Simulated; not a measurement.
Input file:

```
crystal:
  lattice:
    - [3.447052422, 0.0, 0.0]
    - [0.0, 3.447052422, 0.0]
    - [0.0, 0.0, 4.8501951191]
  atoms:
    - { symbol: Zn, position: [0.5, 0.5, 0.5] }
    - { symbol: Ge, position: [0.0, 0.0, 0.0] }
    - { symbol: O, position: [0.0, 0.5, 0.2815091444] }
    - { symbol: O, position: [0.5, 0.0, 0.7184908556] }
basis:
  ecutwfc: 420
kpoints:
  mp_grid: { grid: [14, 14, 10] }
hamiltonian:
  xc: pbe
scf:
  occupations: { method: gaussian, width: 0.1 }
output:
  forces: true
  stress: true
  eigenvalues: true
  write_density: true
  write_potential: true
  elf: true
  volumetric_format: npy
relax:
  adjacent_minimum: "off"
  f_tol: 0.01
  max_steps: 80
  cell: { stress_tol: 0.05 }
```

Launched as:

```sh
dft run input.yaml --threads 1 --pin off --max-ram 2560MiB --backend cpu --events-out ev --progress --plain --runs-dir out
```

Below, planes, directions and counts refer to the conventional cell (a = 3.43 Å, b = 3.43 Å, c = 4.90 Å, α = 90.00°, β = 90.00°, γ = 90.00°).

The fields are those of the run's last geometry, not of the input's.

Space group P-4m2; a structure generated by program, which may or may not match a known phase.

The calculation used an electronic-structure code, DFT PBE, scalar-relativistic, plane waves, PAW.

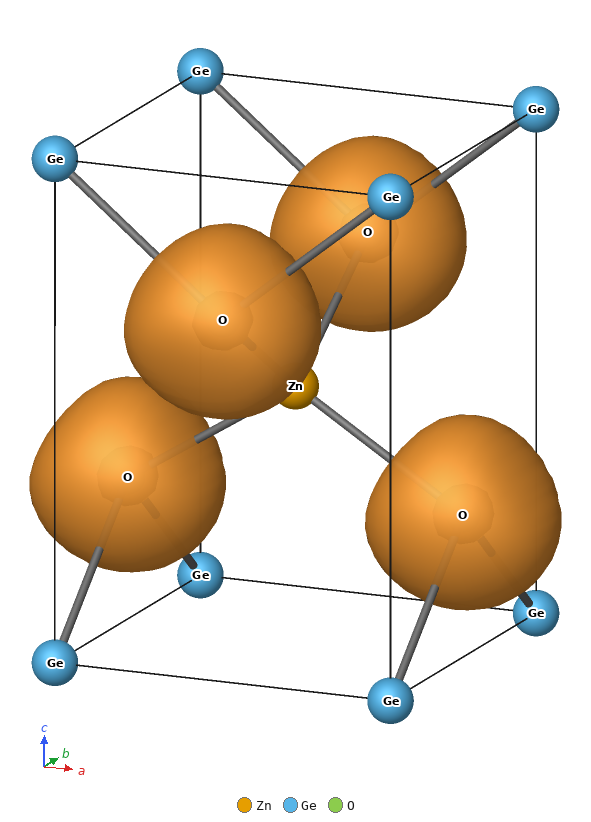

ZnGeO$_{2}$. Isosurface of the ELF at 0.6 (orange), seen slightly off an axis. Only the valence region is drawn (cores and ρ < 0.01 e/Å³ removed). Sticks mark near contacts.

In a PAW calculation such maps are meaningful between the atoms, not at the nuclei.

Identify the bonds, lone pairs and shells in this picture.

Answer. The surface consists of two regions wrapped around O (the valence shell of each), counted in one cell of 4 atoms. Regions shared between cells count once.

Values along some short contacts:
Zn–O (2.02 Å): the ELF peaks at about 0.85 in the valence shell of O, 0.6 Å from its nucleus, and is about 0.25 at the midpoint: no localised pair shows between them. Ge–O (2.20 Å): the ELF peaks at about 0.85 in the valence shell of O, 0.6 Å from its nucleus, and drops to about 0.30 between the two atoms (no localised pair shows between them).

Run time: the PBE cell relaxation behind this (4 atoms in its input) took 5.3 min of wall time on one thread of AMD EPYC (Zen 3), with a peak memory of 0.61 GiB. The host was shared with other jobs. The program was a development build.
